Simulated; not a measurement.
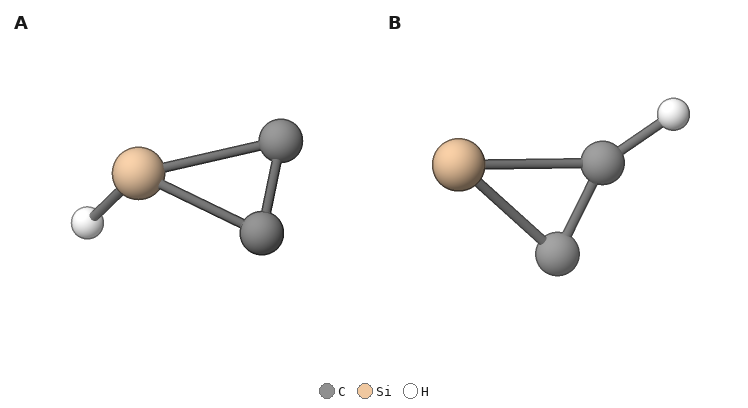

2 stationary structures of one formula. The species is neutral and a spin doublet. Geometries: PBE0-D4/def2-TZVP. Electronic energies: r2SCAN-D4/def2-TZVPP, without zero-point energy. No frequency run is at hand to confirm each as a minimum.

### Rank them by energy, lowest first.

B is lowest (Cs); A lies 39.2 kcal/mol above it.

Of two timed runs behind this (r2SCAN-D4/def2-TZVPP; inputs of 4 atoms), the shorter took 3.6 s of wall time and the longer 4.6 s, on 2 threads of Arm Neoverse V1. The hosts were shared with other jobs. The program was a development build.
